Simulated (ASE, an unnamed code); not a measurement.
# Settings and their price: void in CeO2 (87 atoms)

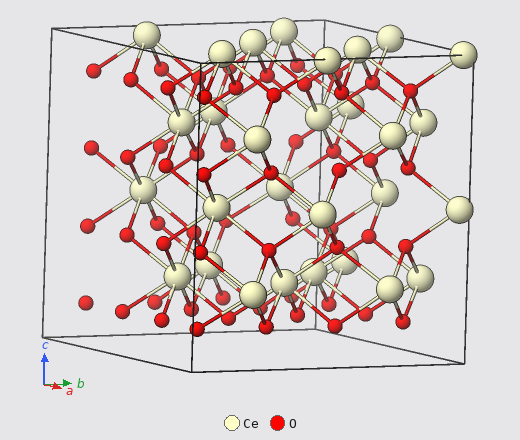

The cell (cerium light yellow, oxygen red). Bonds to atoms that aren't drawn are left out.

The cell holds 87 atoms: 29 Ce and 58 O. Cell: a = 10.822 Å, b = 10.822 Å, c = 10.822 Å, α = 90.0°, β = 90.0°, γ = 90.0°. It derives from CeO2 (fluorite-type), repeated 2×2×2. Fluorite-type CeO2 (a = 5.411 Å), 2 x 2 x 2 conventional cells, the 3 Ce, 6 O nearest the centre removed; not relaxed, displaced by a Gaussian of 0.02 Å. Nearest the centre at fractional (0.533, 0.518, 0.506): O23 at 2.65 Å, O3 at 2.72 Å, Ce75 at 3.62 Å, Ce81 at 3.68 Å, Ce66 at 3.74 Å, Ce72 at 3.74 Å, Ce61 at 3.95 Å, Ce44 at 3.96 Å.

Geometry: as built.

Reference run: Kohn-Sham DFT, PBE, PAW (set soft_2), plane waves (unnamed code), cutoff 420 eV, Γ point, fermi-dirac smearing of 0.05 eV.

```
r.m.s. force component                           : 1.041 eV/Å
pressure                                         : 2.126 GPa
spacing of highest filled and lowest empty level : 0.0938 eV
SCF cycles                                       : 29
time                                             : 87 s on 4 threads of Arm Neoverse V2, shared host
```

**Question.** The same geometry is run again with each of these changes. How far do the results move, and how long does each run take?
- accuracy high
- own harder PAW set (930 eV)
- functional LDA
- dispersion D3(BJ)+ATM

Each row is set against the plane-wave reference (Kohn-Sham DFT, PBE, PAW (set soft_2), plane waves; r.m.s. force component 1.04 eV/Å). Energies are set beside the reference only for runs with its functional, potentials and electron count. Times are for 4 threads of Arm Neoverse V2, shared host. The reference's time includes grids, which some other runs skip.

| run | Δ force, r.m.s. (meV/Å) | share of r.m.s. force (%) | Δ energy (meV/atom) | Δ pressure (GPa) | cycles | time | host memory (GiB) |
| --- | --- | --- | --- | --- | --- | --- | --- |
| reference | - | - | - | - | 29 | 87 s | 2.2 |
| accuracy high | 0.036 | 0.0034 | 0 | 0 | 35 | 96 s | 2.4 |
| own harder PAW set (930 eV) | 4.16 | 0.400 | - | 0.0678 | 40 | 9.7 min | 7.2 |
| functional LDA | 110 | 10.6 | - | -9.64 | 24 | 68 s | 2.1 |
| dispersion D3(BJ)+ATM | 7.37 | 0.708 | - | -2.32 | 29 | 85 s | 2.2 |

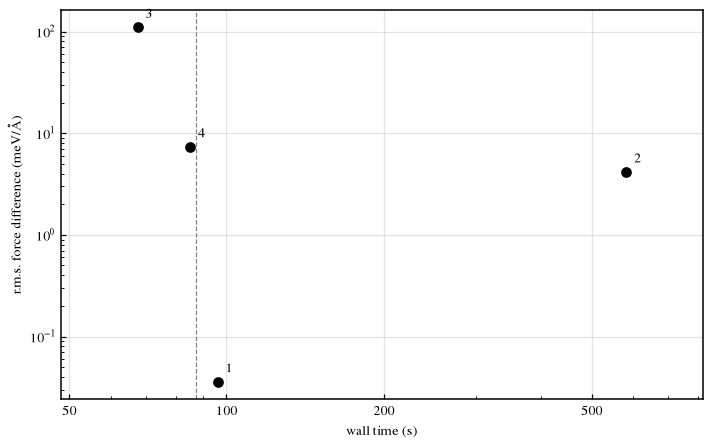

Force difference from the reference against wall time; the dashed line marks the reference's time. Points: 1 accuracy high; 2 own harder PAW set (930 eV); 3 functional LDA; 4 dispersion D3(BJ)+ATM.

Among the changes of functional, dispersion, potentials or spin set against this reference, functional LDA moves the forces most, by 110 meV/Å r.m.s. (11 %). The setting accuracy high changes forces by 0.036 meV/Å r.m.s. The main run has no spin polarisation, so moments on Ce can't form in it, and no Hubbard term.

[Logs are printed without paths, hosts, clocks, repeated set-up lines and the standing remarks that a program may print on its own settings, such as how far it seeks lower states.]

[Hosts, paths, dates, database ids (printed as entryN), source tags and the programs' standing remarks are cut or masked in the printed files.]
